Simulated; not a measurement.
**Redistribution: BH2Cl + C3H9BS → BH2(SH) + C3H8BCl**

Gas-phase species: BH2Cl `BCl`, singlet; C3H9BS `CC(C)BS`, singlet; BH2(SH), singlet; C3H8BCl `CC(C)BCl`, singlet. The partners trade Cl for SH; both sit on B, so the bond types are kept.

Shapes, held fixed at every level: PBE0-D4/def2-TZVP. Flexible molecules stand in one conformer, not always the lowest. Programs: an electronic-structure code. The zero-point and thermal change to 298 K, harmonic and unscaled (PBE0-D4/def2-TZVP), is -0.4 kJ/mol.

```json
{"level": "SPW92/def2-TZVPP", "kind": "LDA", "ΔH(298 K) (kJ/mol)": "-13.1", "less CCSD(T)/CBS estimate": "-4.6"}
{"level": "BHLYP-D4/def2-TZVPP", "kind": "global hybrid", "ΔH(298 K) (kJ/mol)": "-8.9", "less CCSD(T)/CBS estimate": "-0.4"}
{"level": "wB97X-V/def2-TZVPP", "kind": "range-separated hybrid", "ΔH(298 K) (kJ/mol)": "-9.8", "less CCSD(T)/CBS estimate": "-1.3"}
{"level": "B2PLYP/def2-TZVPP", "kind": "double hybrid", "ΔH(298 K) (kJ/mol)": "-8.6", "less CCSD(T)/CBS estimate": "-0.1"}
{"level": "MP2/def2-SVP", "kind": "perturbation theory", "ΔH(298 K) (kJ/mol)": "-7.8", "less CCSD(T)/CBS estimate": "+0.7"}
{"level": "CCSD(T)/def2-TZVPP", "kind": "coupled cluster or CI", "ΔH(298 K) (kJ/mol)": "-7.7", "less CCSD(T)/CBS estimate": "+0.8"}
{"level": "CCSD(T)/CBS estimate", "kind": "coupled cluster or CI", "ΔH(298 K) (kJ/mol)": "-8.5", "less CCSD(T)/CBS estimate": "0.0"}
```

The highest level, CCSD(T)/CBS estimate, gives ΔH(298 K) = -8.5 kJ/mol; the levels span -13.1 to -7.7. The column of differences is taken from that level and isn't an error. No measured value is set beside it here. The CBS estimate extrapolates MP2 from def2-TZVPP and def2-QZVPP and adds CCSD(T) − MP2 in the triple-zeta set, cores frozen.

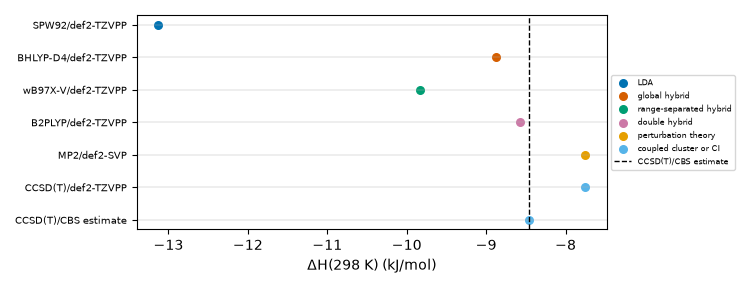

The values of the table, level by level.

Cost: 32 timed runs behind this (inputs of 4 to 14 atoms) needed 0.25 s to 4.4 min of wall time each (median 3.7 s), on 2 to 4 threads of AMD EPYC 7R13 or Arm Neoverse V1 (where recorded). Among them: BHLYP-D4/def2-TZVPP single point (4 runs), 0.6 to 4 s each; PBE0-D4/def2-TZVP vibrational analysis (4 runs), 3.1 s to 3.7 min each. Launch command of the longest: `dft run in.yaml --threads 4 --pin off --events-out ev --progress --plain --max-ram 10444MiB`. The times give a sense of scale, and aren't a controlled comparison. Some hosts were shared with other jobs. The program was a development build.
